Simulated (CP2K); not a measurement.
**CH6ClSi2 (SMILES C[Si]([SiH3])Cl): UPBE/DZVP-MOLOPT-SR-GTH (core potential)**

Aim: the energy change on altering one bond length of CH6ClSi2 at UPBE/DZVP-MOLOPT-SR-GTH (core potential), from 2 runs. 

The results are computed with CP2K 2026.2.

1 further run of the same task is left out (set aside as unsound or not needed).

## Step 1: Starting point

CH6ClSi2: 10 atoms, total charge 0, spin state doublet. As SMILES, `C[Si]([SiH3])Cl`. Geometry: relaxed at PBE0-D4/def2-TZVP.

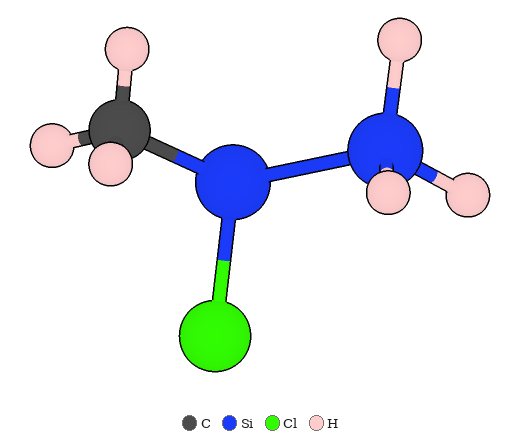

Viewed from a chosen angle; carbon dark grey, silicon blue, chlorine green, hydrogen pink.

## Step 2: A single-point energy at UPBE/DZVP-MOLOPT-SR-GTH (core potential)

The input, gas.inp:

```
&global
 project gas
 run_type ENERGY
 print_level MEDIUM
&end global
&force_eval
 method QS
 &dft
  basis_set_file_name BASIS_MOLOPT
  potential_file_name GTH_POTENTIALS
  multiplicity 2
  uks T
  # Quickstep
  &qs
   method GPW
   eps_default 1.0E-10
  &end qs
  # plane-wave cutoff in Ry
  &mgrid
   cutoff 400
   rel_cutoff 50
   ngrids 4
  &end mgrid
  # isolated system
  &poisson
   periodic NONE
   poisson_solver MULTIPOLE
  &end poisson
  # self-consistent field
  &scf
   scf_guess ATOMIC
   eps_scf 1.0E-06
   max_scf 50
   &ot
    minimizer DIIS
    preconditioner FULL_ALL
   &end ot
   &outer_scf
    eps_scf 1.0E-06
    max_scf 10
   &end outer_scf
  &end scf
  &xc
   &xc_functional PBE
   &end xc_functional
  &end xc
  # extra output
  &print
   &moments
    periodic F
    reference COM
    max_moment 1
   &end moments
   &mo_cubes
    nlumo 5
    nhomo -1
    write_cube F
   &end mo_cubes
   &hirshfeld OFF
   &end hirshfeld
  &end print
 &end dft
 # atoms, cell and kinds
 &subsys
  # box in angstrom
  &cell
   abc 11.6 11.5 10.7
   periodic NONE
  &end cell
  &coord
   C      4.789850     7.410600     4.257600
   Si     5.214050     5.587300     4.271200
   Si     6.860950     4.960800     5.808000
   Cl     3.484350     4.522100     4.686600
   H      5.686150     8.000900     4.051600
   H      4.383950     7.715500     5.226300
   H      4.045850     7.626800     3.488300
   H      7.097950     3.499100     5.693000
   H      6.478850     5.283800     7.211700
   H      8.115650     5.688900     5.474400
  &end coord
  &kind C
   basis_set DZVP-MOLOPT-SR-GTH-q4
   potential GTH-PBE-q4
  &end kind
  &kind Si
   basis_set DZVP-MOLOPT-SR-GTH-q4
   potential GTH-PBE-q4
  &end kind
  &kind Cl
   basis_set DZVP-MOLOPT-SR-GTH-q7
   potential GTH-PBE-q7
  &end kind
  &kind H
   basis_set DZVP-MOLOPT-SR-GTH-q1
   potential GTH-PBE-q1
  &end kind
 &end subsys
&end force_eval
```

Launch:

```bash
$ OMP_NUM_THREADS=1 cp2k.psmp -i gas.inp -o gas.out
```

Standard output:

```text
CP2K| version string:                                       CP2K version 2026.2
 CP2K| Input file name                                                   gas.inp

 GLOBAL| Basis set file name                                        BASIS_MOLOPT
 GLOBAL| Potential file name                                      GTH_POTENTIALS
 GLOBAL| Coordinate file name                                      __STD_INPUT__
 GLOBAL| Method name                                                        CP2K
 GLOBAL| Project name                                                        gas
 GLOBAL| Run type                                                         ENERGY
 GLOBAL| FFT library                                                       FFTW3
 GLOBAL| Diagonalization library                                       ScaLAPACK
 GLOBAL| Global print level                                               MEDIUM
 GLOBAL| Total number of message passing processes                             1
 GLOBAL| Number of threads for this process                                    1
 GLOBAL| CPU model name                                                  UNKNOWN

 CELL| Volume [angstrom^3]:                                          1427.380000
 CELL| Vector a [angstrom]:      11.600     0.000     0.000   |a| =    11.600000
 CELL| Vector b [angstrom]:       0.000    11.500     0.000   |b| =    11.500000
 CELL| Vector c [angstrom]:       0.000     0.000    10.700   |c| =    10.700000
 CELL| Angle (b,c), alpha [degree]:                                    90.000000
 CELL| Angle (a,c), beta  [degree]:                                    90.000000
 CELL| Angle (a,b), gamma [degree]:                                    90.000000
 CELL| Numerically orthorhombic:                                             YES
 CELL| Periodicity                                                          NONE

 GENERATE|  Preliminary Number of Bonds generated:                             0
 GENERATE|  Achieved consistency in connectivity generation.

 PW_GRID| Information for grid number                                          1
 PW_GRID| Cutoff [a.u.]                                                     23.7
 PW_GRID| spherical cutoff:                                                   NO
 PW_GRID|   Bounds   1              0      49                Points:          50
 PW_GRID|   Bounds   2              0      49                Points:          50
 PW_GRID|   Bounds   3              0      49                Points:          50
 PW_GRID| Volume element (a.u.^3)  0.7706E-01     Volume (a.u.^3)      9632.4378
 PW_GRID| Grid span                                                    HALFSPACE

 DFT| Spin unrestricted (spin-polarized) Kohn-Sham calculation               UKS
 DFT| Multiplicity                                                             2
 DFT| Number of spin states                                                    2
 DFT| Charge                                                                   0
 DFT| Self-interaction correction (SIC)                                       NO
 DFT| Cutoffs: density                                              1.000000E-10
 DFT|          gradient                                             1.000000E-10
 DFT|          tau                                                  1.000000E-10
 DFT|          cutoff_smoothing_range                               0.000000E+00
 DFT| XC density smoothing                                                  NONE
 DFT| XC derivatives                                                          PW

 FUNCTIONAL| PBE:

 QS| Method:                                                                 GPW
 QS| Density plane wave grid type                        NON-SPHERICAL FULLSPACE
 QS| Number of grid levels:                                                    4
 QS| Density cutoff [a.u.]:                                                200.0
 QS| Multi grid cutoff [a.u.]: 1) grid level                               200.0
 QS|                           2) grid level                                66.7
 QS|                           3) grid level                                22.2
 QS|                           4) grid level                                 7.4
 QS| Grid level progression factor:                                          3.0
 QS| Relative density cutoff [a.u.]:                                        25.0
 QS| Interaction thresholds: eps_pgf_orb:                                1.0E-05
 QS|                         eps_filter_matrix:                          0.0E+00
 QS|                         eps_core_charge:                            1.0E-12
 QS|                         eps_rho_gspace:                             1.0E-10
 QS|                         eps_rho_rspace:                             1.0E-10
 QS|                         eps_gvg_rspace:                             1.0E-05
 QS|                         eps_ppl:                                    1.0E-02
 QS|                         eps_ppnl:                                   1.0E-07

 ATOMIC KIND INFORMATION

  1. Atomic kind: C                                     Number of atoms:       1

     Orbital Basis Set                                     DZVP-MOLOPT-SR-GTH-q4

       Number of orbital shell sets:                                           1
       Number of orbital shells:                                               5
       Number of primitive Cartesian functions:                                5
[... 174 lines left out ...]
  Step     Update method      Time    Convergence         Total energy    Change
[... 1 line left out ...]
  Decoupling Energy:                                               0.0028878709
[... 1 line left out ...]
  Decoupling Energy:                                               0.0023364661
[... 1 line left out ...]
  Decoupling Energy:                                               0.0005551427
[... 1 line left out ...]
  Decoupling Energy:                                               0.0000424081
[... 1 line left out ...]
  Decoupling Energy:                                               0.0001194438
[... 1 line left out ...]
  Decoupling Energy:                                               0.0000340567
[... 1 line left out ...]
  Decoupling Energy:                                               0.0000594995
[... 1 line left out ...]
  Decoupling Energy:                                               0.0000556271
[... 1 line left out ...]
  Decoupling Energy:                                               0.0000556215
[... 1 line left out ...]
  Decoupling Energy:                                               0.0000670047
[... 1 line left out ...]
  Decoupling Energy:                                               0.0000770629
[... 1 line left out ...]
  Decoupling Energy:                                               0.0000787511
[... 1 line left out ...]
  Decoupling Energy:                                               0.0000830268
[... 1 line left out ...]
  Decoupling Energy:                                               0.0000867768
[... 1 line left out ...]
  Decoupling Energy:                                               0.0000864074
[... 1 line left out ...]
  Decoupling Energy:                                               0.0000897899
[... 1 line left out ...]
  Decoupling Energy:                                               0.0000880840
[... 1 line left out ...]
  Decoupling Energy:                                               0.0000896794
[... 1 line left out ...]
  Decoupling Energy:                                               0.0000876104
[... 1 line left out ...]
  Decoupling Energy:                                               0.0000872893
[... 1 line left out ...]
  Decoupling Energy:                                               0.0000859263
[... 1 line left out ...]
  Decoupling Energy:                                               0.0000872733
[... 1 line left out ...]
  Decoupling Energy:                                               0.0000869455
[... 1 line left out ...]
  Decoupling Energy:                                               0.0000869548
[... 1 line left out ...]
  Decoupling Energy:                                               0.0000877160
[... 1 line left out ...]
  Decoupling Energy:                                               0.0000872768
[... 1 line left out ...]
  Decoupling Energy:                                               0.0000876834
[... 1 line left out ...]
  Decoupling Energy:                                               0.0000876483
[... 1 line left out ...]
  Decoupling Energy:                                               0.0000876389
[... 1 line left out ...]
  Decoupling Energy:                                               0.0000876560
[... 1 line left out ...]
  Decoupling Energy:                                               0.0000876676
[... 1 line left out ...]
  Decoupling Energy:                                               0.0000876662
[... 1 line left out ...]
  Decoupling Energy:                                               0.0000876634
[... 1 line left out ...]
  Decoupling Energy:                                               0.0000876672
    34 OT DIIS     0.15E+00    3.1     0.00000205       -32.0602939790 -3.81E-09
  Decoupling Energy:                                               0.0000876644
    35 OT DIIS     0.15E+00    3.1     0.00000150       -32.0602939839 -4.92E-09
  Decoupling Energy:                                               0.0000876663
    36 OT DIIS     0.15E+00    3.1     0.00000098       -32.0602939880 -4.06E-09

  *** SCF run converged in    36 steps ***

  Electronic density on regular grids:        -25.0000000000        0.0000000000
  Core density on regular grids:               24.9999999972       -0.0000000028
  Total charge density on r-space grids:       -0.0000000028
  Total charge density g-space grids:          -0.0000000028

  Overlap energy of the core charge distribution:               0.00000089841172
  Self energy of the core charge distribution:                -76.02760433362954
  Core Hamiltonian energy:                                     19.27233775981237
  Hartree energy:                                              33.85797629496064
  Exchange-correlation energy:                                 -9.16300460751070

  Total energy:                                               -32.06029398795550

  outer SCF iter =    1 RMS gradient =   0.98E-06 energy =        -32.0602939880
  outer SCF loop converged in   1 iterations or   36 steps

  Integrated spin density:                                          1.0000000000
  Integrated absolute spin density:                                 1.0500622719
  Ideal and single determinant S**2 :                    0.750000       0.753122

 !-----------------------------------------------------------------------------!
                     Mulliken Population Analysis

 #  Atom  Element  Kind  Atomic population (alpha,beta) Net charge  Spin moment
       1     C        1         2.200933     2.176715    -0.377648     0.024218
       2     Si       2         2.258396     1.446558     0.295046     0.811838
       3     Si       2         2.139623     2.076774    -0.216398     0.062849
[... 6 lines of this table left out ...]
      10     H        4         0.468713     0.471155     0.060132    -0.002443
 # Total charge and spin       13.000000    12.000000     0.000000     1.000000

 !-----------------------------------------------------------------------------!

 ELECTRIC/MAGNETIC MOMENTS
  Reference Point [Bohr]              9.58428459     10.05648509      9.16178455
  Charges
    Electronic=    -25.00000000    Core=    25.00000000    Total=     0.00000000
  Dipoles are based on the traditional operator.
  Dipole moment [Debye]
    X=  0.7847757E+00 Y=  0.1463328E+01 Z= -0.1723991E+00  Total=      1.6694077

  Eigenvalues of the occupied subspace spin            1
 ---------------------------------------------
      -0.75439682     -0.64636336     -0.50413886     -0.43592164
      -0.38013675     -0.37787252     -0.33542349     -0.31758694
      -0.31394326     -0.30257465     -0.29549549     -0.25631967
      -0.17402748
 Fermi Energy [eV] :   -4.735529

  Eigenvalues of the occupied subspace spin            2
 ---------------------------------------------
      -0.75130900     -0.64374753     -0.49873626     -0.42547012
      -0.37831308     -0.37392193     -0.33147605     -0.31362101
      -0.31198108     -0.29977580     -0.28873772     -0.25172982
 Fermi Energy [eV] :   -6.849917

  Using OT eigensolver for additional unoccupied orbitals spin            1
  Lowest Eigenvalues of the unoccupied subspace spin            1
 -----------------------------------------------------
 OT| Eigensolver reached convergence in 123 iterations
      -0.03502805     -0.00616921      0.00646978      0.04591224
       0.06062157

  Using OT eigensolver for additional unoccupied orbitals spin            2
  Lowest Eigenvalues of the unoccupied subspace spin            2
 -----------------------------------------------------
 OT| Eigensolver reached convergence in 201 iterations
      -0.11262433     -0.02419659      0.00466476      0.02245059
       0.05422582

 HOMO - LUMO gap [eV] :    3.782367
 HOMO - LUMO gap [eV] :    3.785253

 ENERGY| Total FORCE_EVAL ( QS ) energy [hartree]            -32.060293987955504

 MEMORY| Estimated peak process memory [MiB]                                1367

 -------------------------------------------------------------------------------
 ----                             MULTIGRID INFO                            ----
 -------------------------------------------------------------------------------
 count for grid        1:           9741          cutoff [a.u.]          200.00
 count for grid        2:           9816          cutoff [a.u.]           66.67
 count for grid        3:           6001          cutoff [a.u.]           22.22
 count for grid        4:           1354          cutoff [a.u.]            7.41
 total gridlevel count  :          26912

 -------------------------------------------------------------------------------
 -                                                                             -
 -                                T I M I N G                                  -
 -                                                                             -
 -------------------------------------------------------------------------------
 SUBROUTINE                       CALLS  ASD         SELF TIME        TOTAL TIME
                                MAXIMUM       AVERAGE  MAXIMUM  AVERAGE  MAXIMUM
 CP2K                                 1  1.0    0.275    0.275  117.710  117.710
 qs_energies                          1  2.0    0.000    0.000  116.907  116.907
 scf_env_do_scf                       1  3.0    0.000    0.000  115.067  115.067
 scf_env_do_scf_inner_loop           36  4.0    0.003    0.003  112.142  112.142
 qs_ks_update_qs_env                 37  5.0    0.000    0.000   96.024   96.024
 rebuild_ks_matrix                   36  6.0    0.000    0.000   96.021   96.021
 qs_ks_build_kohn_sham_matrix        36  7.0    0.004    0.004   96.021   96.021
 fft_wrap_pw1pw2                   1199 10.4    0.020    0.020   77.723   77.723
 qs_vxc_create                       36  8.0    0.001    0.001   77.193   77.193
 xc_vxc_pw_create                    36  9.0    1.102    1.102   77.193   77.193
 fft_wrap_pw1pw2_200                761 11.9   10.333   10.333   75.814   75.814
 xc_pw_derive                       432 11.0    0.005    0.005   46.849   46.849
 xc_rho_set_and_dset_create          36 10.0    1.000    1.000   41.491   41.491
 fft3d_s                           1200 12.4   41.185   41.185   41.196   41.196
 xc_pw_divergence                    72 10.0    0.003    0.003   33.845   33.845
 -------------------------------------------------------------------------------

 -------------------------------------------------------------------------------
```

Run time: 2 min. Hardware: 1 thread of Arm Neoverse V2, shared host; peak memory 1.4 GiB.

(Part 1 of 2 ends here.)
